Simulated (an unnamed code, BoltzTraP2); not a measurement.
# CdGeS2 (invented, CuAu-ordered zincblende type): deformation potentials from strained cells

Aim: how do the band edges of CdGeS2 (invented, CuAu-ordered zincblende type) move and split under small strains? The cell was relaxed beforehand at this level; its volume lies 22.0 % over that of the starting entry.

Program: the unnamed code. Level of theory: DFT PBEsol, scalar-relativistic, plane waves, PAW. Results are calculated unless marked as measured.

### 1. The structure

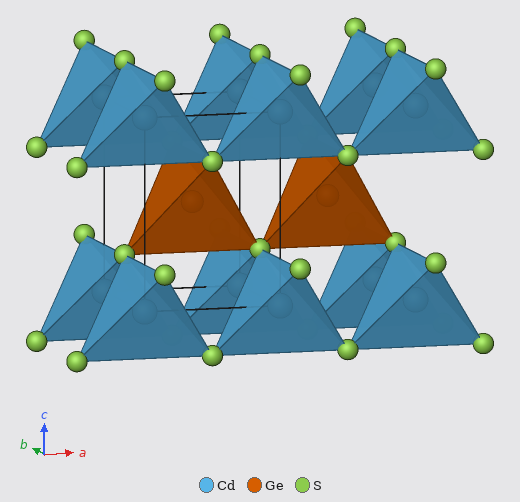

The cell as given, slightly off an axis (cadmium blue, germanium orange, sulfur green). 2×1×1 cells are drawn. Some periodic images of atoms are drawn too.

### 2. Tight relaxation

The runs that follow take small differences, which need a base closer to rest than an ordinary relaxation gives.

input.yaml

```yaml
crystal:
  lattice:
    - [4.2140418264, 0.0, 0.0]
    - [0.0, 4.2140418264, 0.0]
    - [0.0, 0.0, 5.8531716067]
  atoms:
    - { symbol: Cd, position: [0.0, 0.0, 0.0] }
    - { symbol: Ge, position: [0.5, 0.5, 0.5] }
    - { symbol: S, position: [0.0, 0.5, 0.2413511936] }
    - { symbol: S, position: [0.5, 0.0, 0.7586488064] }
kpoints:
  mp_grid: { grid: [8, 8, 6] }
hamiltonian:
  xc: pbesol
scf:
  occupations: { method: gaussian, width: 0.01 }
output:
  forces: true
  stress: true
  eigenvalues: true
relax:
  adjacent_minimum: "off"
  f_tol: 0.001
  max_steps: 60
  cell: { stress_tol: 0.01 }
```

On the command line:

```sh
dft run input.yaml --threads 2 --pin off --max-ram 5120MiB --backend cpu --events-out ev --progress --plain --runs-dir out
```

Numbers of over 12 decimals in the logs are rounded to 6 here.

The program printed:

```text
Engine: dft, x86_64-unknown-linux-gnu
Pseudopotentials: kind: paw
Pseudopotential: Cd, paw, valence charge 20, recommended cutoff 420 eV (normal), Cd.paw
Pseudopotential: Ge, paw, valence charge 14, recommended cutoff 420 eV (normal), Ge.paw
Pseudopotential: S, paw, valence charge 6, recommended cutoff 420 eV (normal), S.paw
Functional definition: PBEsol
  exchange = pbesol_x
[...]
F+E_penalty+E_count = -14208.35076175 eV   max|allowed force component| = 4.751e-4 eV/Å   (the final SCF, on the basis selected at the relaxed cell)
  cell:  # Å, volume = 103.8615 Å³
    - [4.212677, 0.0, 0]
    - [0.0, 4.212677, 0.0]
    - [0, 0.0, 5.852460]
  atoms:
    - { symbol: Cd, position: [0, 0.0, 0] }
    - { symbol: Ge, position: [0.500000, 0.500000, 0.5] }
    - { symbol: S, position: [0, 0.500000, 0.241439] }
    - { symbol: S, position: [0.500000, 0.0, 0.758561] }
[key lines of the parts left out:]
SCF converged after 6 iterations
Free energy (F): -14208.350762 eV
Fermi energy:    6.888467 eV
P = ⅓ Tr σ = 0.0019 GPa (0.019 kbar)
```

Wall time 17 s (2 threads of Intel Xeon Platinum 8488C (Sapphire Rapids), shared host); peak memory 0.52 GiB; 34 s of CPU time.

Little changed from the start: no atom moved by 0.005 Å and no cell edge by 0.1 %.

This step gave:

```
free energy                         : -14208.3508 eV
pressure                            : 0.001901 GPa
energy per atom                     : -3552.0877 eV
volume per atom                     : 25.97 Å³
VBM k                               : -0.5, -0.5, -0.5
CBM k                               : 0, 0, -0.5
gap on the ground-state mesh        : 0.1754 eV
direct gap on the ground-state mesh : 1.028 eV
```

### 3. Curvature at the band edges

Central differences along 13 directions give the curvature at each extremum. Two step lengths are used, which the caption names.

input.yaml

```yaml
crystal:
  lattice:
    - [4.2126765512, 0.0, 0.0]
    - [0.0, 4.2126765512, 0.0]
    - [0.0, 0.0, 5.8524602275]
  atoms:
    - { symbol: Cd, position: [0.0, 0.0, 0.0] }
    - { symbol: Ge, position: [0.5, 0.5, 0.5] }
    - { symbol: S, position: [0.0, 0.5, 0.2414390159] }
    - { symbol: S, position: [0.5, 0.0, 0.7585609841] }
kpoints:
  mp_grid: { grid: [8, 8, 6] }
hamiltonian:
  xc: pbesol
scf:
  occupations: { method: gaussian, width: 0.01 }
  n_extra_bands: 10
output:
  eigenvalues: true
  eigenstates:
    kpoints:
      - [0.0, 0.0, -0.5]
      - [0.005363746, 0.0, -0.5]
      - [0.0, 0.005363746, -0.5]
      - [0.0, 0.0, -0.492548416]
      - [0.003792741, 0.003792741, -0.5]
      - [0.003792741, -0.003792741, -0.5]
      - [0.003792741, 0.0, -0.494730935]
      - [0.003792741, 0.0, -0.505269065]
      [... 257 more points cut here ...]
checkpoint:
  read: start.run
  write: ck
  compress: false
  write_wavefunctions: false
  write_every: 100000
```

The program printed:

```text
Warning: checkpoint.read: basis.xc_grid differs: saved 2, current 1 (points along each axis for each point of the dense box; where the key is left out runs that use forces, runs that use the stress, dielectric runs by a finite field, finite-displacement phonons, runs of phonons.displacement_patterns under a GGA or a meta-GGA, phonons by method: dfpt, dielectric runs by the response, runs on support functions, runs on [...]
[...]
--- Band table (eV; the first three rows and the last of 60) ---
  k-point 0: bands = [... 19 lower, 3.9591, 4.6305, 4.6788, 4.6788, 7.0452, 7.9145, 9.1144, 9.1144, ... 6 higher]
  k-point 1: bands = [... 19 lower, 3.3725, 4.5264, 4.5264, 5.1578, 7.0714, 8.0526, 9.2862, 9.2862, ... 6 higher]
  k-point 2: bands = [... 19 lower, 3.0112, 4.1872, 4.1872, 5.7165, 7.0452, 8.4930, 9.5957, 9.6504, ... 6 higher]
  k-point 59: bands = [... 19 lower, 2.4894, 2.4894, 2.8380, 6.8008, 9.0313, 9.0313, 10.6362, 11.1718, ... 6 higher]
[key lines of the parts left out:]
SCF converged after 2 iterations
Free energy (F): -14208.350850 eV
Fermi energy:    6.888499 eV
```

Run time: 21 s. Hardware: 2 threads; peak memory 0.72 GiB; 41 s of CPU time.

Numbers from this step:

* gap: 0.1754 eV
* least direct gap at the extrema: 1.028 eV

Principal masses from central differences at 0.008 and 0.03 1/Å; none where several bands meet, where no mass tensor could be fitted or where the gap at the point is too small for a parabola. Band extrema:

```tsv
band	point	k1	k2	k3	valleys in the zone	degeneracy	E - E_VBM (eV)	direct gap there (eV)	m1 (m_e)	m2 (m_e)	m3 (m_e)	DOS mass of one valley (m_e)	conductivity mass (m_e)	non-parabolicity (1/eV)
conduction	Z	0	0	-0.5	1	1	0.1754	1.028	0.435	0.435	1.18	0.607	0.551	-
conduction	Γ	0	0	0	1	1	0.2444	2.366	0.365	0.365	3.16	0.749	0.518	-
conduction	M	-0.5	-0.5	0	1	2	0.5611	1.321	-	-	-	-	-	-
valence	A	-0.5	-0.5	-0.5	1	1	0	2.231	0.543	0.848	0.848	0.731	0.714	-
valence	(0.23,-0.5,0)	0.2258	-0.5	0	4	1	-0.4096	1.75	0.476	0.639	9.95	1.45	0.796	-
```

The refined gap is 0.175 eV, within a few meV of the value on the ground-state mesh.

### 4. Strained cell: uniform, +0.5 %

Uniform scaling of the cell gives the volume potentials and the stiffness against it.

The cell differs from the one that the last finished run ended in (a 4.213 → 4.234 Å, b 4.213 → 4.234 Å, c 5.852 → 5.882 Å).

input.yaml

```yaml
crystal:
  lattice:
    - [4.233739934, 0.0, 0.0]
    - [0.0, 4.233739934, 0.0]
    - [0.0, 0.0, 5.8817225287]
  atoms:
    - { symbol: Cd, position: [0.0, 0.0, 0.0] }
    - { symbol: Ge, position: [0.5, 0.5, 0.5] }
    - { symbol: S, position: [0.0, 0.5, 0.2414390159] }
    - { symbol: S, position: [0.5, 0.0, 0.7585609841] }
kpoints:
  mp_grid: { grid: [8, 8, 6] }
hamiltonian:
  xc: pbesol
scf:
  occupations: { method: gaussian, width: 0.01 }
  n_extra_bands: 8
output:
  forces: true
  stress: true
  eigenvalues: true
  eigenstates:
    kpoints: [[0.0, 0.0, 0.5], [0.0, 0.0, 0.0], [0.5, 0.5, 0.0], [0.5, 0.5, 0.5]]
  write_potential: true
  volumetric_format: npy
relax:
  adjacent_minimum: "off"
  f_tol: 0.002
  max_steps: 30
```

The program printed:

```text
[...]
k-point 59: bands = [... 19 lower, 2.3781, 2.3781, 2.7228, 6.5782, 8.8330, 8.8330, 10.3970, 10.9698, ... 4 higher]
--- Relaxed structure (3 steps of the walk, 3 accepted, 0 SCFs on fresh bases) ---
  F+E_penalty+E_count = -14208.34700927 eV   max|allowed force component| = 8.204e-4 eV/Å
  atoms:
    - { symbol: Cd, position: [0, 0.0, 0.0] }
    - { symbol: Ge, position: [0.5, 0.5, 0.5] }
    - { symbol: S, position: [0, 0.5, 0.241169] }
    - { symbol: S, position: [0.5, 0.0, 0.758831] }
[key lines of the parts left out:]
SCF converged after 2 iterations
Free energy (F): -14208.347009 eV
Fermi energy:    6.690142 eV
P = ⅓ Tr σ = -0.7604 GPa (-7.604 kbar)
```

The job ended after 16 s (2 threads; peak memory 0.54 GiB).

Hardly anything moved in the relaxation; the energy changed by under 0.2 meV an atom.

From the run's Fermi level; bands 1 to 23 are filled. Levels at the listed points:

```tsv
k1	k2	k3	band 21 (eV)	band 22 (eV)	band 23 (eV)	band 24 (eV)	band 25 (eV)	band 26 (eV)
0	0	0.5	-2.868	-2.868	-0.9394	0.1119	2.061	2.434
0	0	0	-2.224	-2.175	-2.175	0.1988	1.032	2.229
0.5	0.5	0	-3.95	-3.38	-0.8513	0.5119	0.5119	2.304
0.5	0.5	0.5	-4.312	-3.967	-0.1119	2.143	2.143	3.707
```

The pressure is -0.76 GPa.

### 5. Strained cell: uniform, -0.5 %

The same strain reversed: the difference of the two runs gives the linear term.

The cell differs from the one that the last finished run ended in (a 4.234 → 4.192 Å, b 4.234 → 4.192 Å, c 5.882 → 5.823 Å).

Edit input.yaml of step 4 so:

```diff
@@ -2,5 +2,5 @@
   lattice:
-    - [4.233739934, 0.0, 0.0]
-    - [0.0, 4.233739934, 0.0]
-    - [0.0, 0.0, 5.8817225287]
+    - [4.1916131685, 0.0, 0.0]
+    - [0.0, 4.1916131685, 0.0]
+    - [0.0, 0.0, 5.8231979264]
   atoms:
```

The program printed:

```text
[...]
Crystal: 4 atoms, lattice volume = 102.311 Å³
Basis set: ecut = 420 eV, 1951 PW (Γ), exchange–correlation on 60×60×80 points (8 copies of the dense FFT grid, shifted against one another)
Bands: 31, of which v1, the nominal top of the filled ones, is band 23 counted from 1 (22 counted from 0)
Symmetry: 8 space group operations
[...]
k-point 59: bands = [... 19 lower, 2.6030, 2.6030, 2.9556, 7.0279, 9.2319, 9.2319, 10.8797, 11.3782, ... 4 higher]
--- Relaxed structure (3 steps of the walk, 3 accepted, 0 SCFs on fresh bases) ---
  F+E_penalty+E_count = -14208.34685509 eV   max|allowed force component| = 2.475e-4 eV/Å
  atoms:
    - { symbol: Cd, position: [0, 0.0, 0.0] }
    - { symbol: Ge, position: [0.5, 0.5, 0.5] }
    - { symbol: S, position: [0, 0.5, 0.241701] }
    - { symbol: S, position: [0.5, 0.0, 0.758299] }
[key lines of the parts left out:]
SCF converged after 2 iterations
Free energy (F): -14208.346855 eV
Fermi energy:    7.090342 eV
P = ⅓ Tr σ = 0.8159 GPa (8.159 kbar)
```

Elapsed: 16 s, on 2 threads; peak memory 0.53 GiB.

No atom moved by 0.005 Å in the relaxation.

From the run's Fermi level; bands 1 to 23 are filled. Levels at the listed points:

```tsv
k1	k2	k3	band 21 (eV)	band 22 (eV)	band 23 (eV)	band 24 (eV)	band 25 (eV)	band 26 (eV)
0	0	0.5	-2.97	-2.97	-0.9402	0.0624	2.106	2.366
0	0	0	-2.292	-2.244	-2.244	0.1137	1.019	2.222
0.5	0.5	0	-4.101	-3.511	-0.8446	0.4338	0.4338	2.26
0.5	0.5	0.5	-4.487	-4.135	-0.0624	2.142	2.142	3.789
```

The pressure is 0.82 GPa.

### 6. Strained cell: along x, +0.5 %

A stretch along x gives the potentials and stresses for that axis.

The cell differs from the one that the last finished run ended in (a 4.192 → 4.234 Å, b 4.192 → 4.213 Å, c 5.823 → 5.852 Å).

Edit input.yaml of step 5 so:

```diff
@@ -2,5 +2,5 @@
   lattice:
-    - [4.1916131685, 0.0, 0.0]
-    - [0.0, 4.1916131685, 0.0]
-    - [0.0, 0.0, 5.8231979264]
+    - [4.233739934, 0.0, 0.0]
+    - [0.0, 4.2126765512, 0.0]
+    - [0.0, 0.0, 5.8524602275]
   atoms:
```

The program printed:

```text
[...]
Crystal: 4 atoms, lattice volume = 104.381 Å³
Basis set: ecut = 420 eV, 1995 PW (Γ), exchange–correlation on 60×60×80 points (8 copies of the dense FFT grid, shifted against one another)
Bands: 31, of which v1, the nominal top of the filled ones, is band 23 counted from 1 (22 counted from 0)
Symmetry: 4 space group operations
[...]
k-point 99: bands = [... 19 lower, 2.4468, 2.4581, 2.8008, 6.7349, 8.9621, 8.9867, 10.5596, 11.1052, ... 4 higher]
--- Relaxed structure (5 steps of the walk, 4 accepted, 0 SCFs on fresh bases) ---
  F+E_penalty+E_count = -14208.35025842 eV   max|allowed force component| = 1.870e-4 eV/Å
  atoms:
    - { symbol: Cd, position: [0, 0.0, -0.000357794] }
    - { symbol: Ge, position: [0.5, 0.5, 0.499372] }
    - { symbol: S, position: [0, 0.5, 0.241872] }
    - { symbol: S, position: [0.5, 0.0, 0.759114] }
[key lines of the parts left out:]
SCF converged after 4 iterations
Free energy (F): -14208.350258 eV
Fermi energy:    6.825762 eV
P = ⅓ Tr σ = -0.2634 GPa (-2.634 kbar)
```

The job ended after 38 s (2 threads; peak memory 0.61 GiB; 76 s of CPU time).

Hardly anything moved in the relaxation; the energy changed by under 0.2 meV an atom.

From the run's Fermi level; bands 1 to 23 are filled. Levels at the listed points:

```tsv
k1	k2	k3	band 21 (eV)	band 22 (eV)	band 23 (eV)	band 24 (eV)	band 25 (eV)	band 26 (eV)
0	0	0.5	-2.928	-2.891	-0.9481	0.0909	2.064	2.408
0	0	0	-2.245	-2.217	-2.193	0.1609	1.015	2.215
0.5	0.5	0	-3.994	-3.421	-0.8469	0.4785	0.4938	2.293
0.5	0.5	0.5	-4.368	-4.025	-0.0909	2.136	2.161	3.734
```

### 7. Strained cell: along x, -0.5 %

The same strain reversed: the difference of the two runs gives the linear term.

The cell differs from the one that the last finished run ended in (a 4.234 → 4.192 Å).

Edit input.yaml of step 6 so:

```diff
@@ -2,3 +2,3 @@
   lattice:
-    - [4.233739934, 0.0, 0.0]
+    - [4.1916131685, 0.0, 0.0]
     - [0.0, 4.2126765512, 0.0]
```

The program printed:

```text
[...]
Crystal: 4 atoms, lattice volume = 103.342 Å³
Basis set: ecut = 420 eV, 1979 PW (Γ), exchange–correlation on 60×60×80 points (8 copies of the dense FFT grid, shifted against one another)
Bands: 31, of which v1, the nominal top of the filled ones, is band 23 counted from 1 (22 counted from 0)
Symmetry: 4 space group operations
[...]
--- Relaxed structure (4 steps of the walk, 4 accepted, 0 SCFs on fresh bases) ---
  F+E_penalty+E_count = -14208.35025324 eV   max|allowed force component| = 5.620e-4 eV/Å
  atoms:
    - { symbol: Cd, position: [0, 0, 0.000374232] }
    - { symbol: Ge, position: [0.5, 0.500000, 0.500647] }
    - { symbol: S, position: [-1.0420574171271832e-19, 0.500000, 0.240991] }
    - { symbol: S, position: [0.5, 0, 0.757988] }
[key lines of the parts left out:]
SCF converged after 4 iterations
Free energy (F): -14208.350253 eV
Fermi energy:    6.952210 eV
P = ⅓ Tr σ = 0.2717 GPa (2.717 kbar)
```

Run time: 32 s. Hardware: 2 threads; peak memory 0.61 GiB.

Hardly anything moved in the relaxation; the energy changed by under 0.2 meV an atom.

From the run's Fermi level; bands 1 to 23 are filled. Levels at the listed points:

```tsv
k1	k2	k3	band 21 (eV)	band 22 (eV)	band 23 (eV)	band 24 (eV)	band 25 (eV)	band 26 (eV)
0	0	0.5	-2.946	-2.909	-0.9335	0.0852	2.097	2.396
0	0	0	-2.272	-2.227	-2.202	0.1512	1.037	2.213
0.5	0.5	0	-4.043	-3.469	-0.8497	0.4516	0.468	2.271
0.5	0.5	0.5	-4.42	-4.076	-0.0852	2.123	2.15	3.761
```

### 8. Strained cell: along z, +0.5 %

A stretch along z gives the potentials and stresses for that axis.

The cell differs from the one that the last finished run ended in (a 4.192 → 4.213 Å, c 5.852 → 5.882 Å).

Edit input.yaml of step 7 so:

```diff
@@ -2,5 +2,5 @@
   lattice:
-    - [4.1916131685, 0.0, 0.0]
+    - [4.2126765512, 0.0, 0.0]
     - [0.0, 4.2126765512, 0.0]
-    - [0.0, 0.0, 5.8524602275]
+    - [0.0, 0.0, 5.8817225287]
   atoms:
```

The program printed:

```text
[...]
Crystal: 4 atoms, lattice volume = 104.381 Å³
Basis set: ecut = 420 eV, 1991 PW (Γ), exchange–correlation on 60×60×80 points (8 copies of the dense FFT grid, shifted against one another)
Bands: 31, of which v1, the nominal top of the filled ones, is band 23 counted from 1 (22 counted from 0)
Symmetry: 8 space group operations
[...]
--- Relaxed structure (2 steps of the walk, 2 accepted, 0 SCFs on fresh bases) ---
  F+E_penalty+E_count = -14208.35034739 eV   max|allowed force component| = 3.713e-4 eV/Å
  atoms:
    - { symbol: Cd, position: [0, 0.0, 0] }
    - { symbol: Ge, position: [0.500000, 0.500000, 0.500000] }
    - { symbol: S, position: [0, 0.500000, 0.241281] }
    - { symbol: S, position: [0.500000, 0.0, 0.758719] }
[key lines of the parts left out:]
SCF converged after 4 iterations
Free energy (F): -14208.350347 eV
Fermi energy:    6.814975 eV
P = ⅓ Tr σ = -0.2483 GPa (-2.483 kbar)
```

Run time: 11 s. Hardware: 2 threads; peak memory 0.53 GiB; 22 s of CPU time.

(Continued in part 2 of 2.)

[Launcher and loader lines and one remark on files are left out of these logs.]

[Logs are printed without paths, hosts, clocks, repeated set-up lines and the standing remarks that a program may print on its own settings, such as how far it seeks lower states.]

[Hosts, paths, dates, database ids (printed as entryN), source tags and the programs' standing remarks are cut or masked in the printed files.]
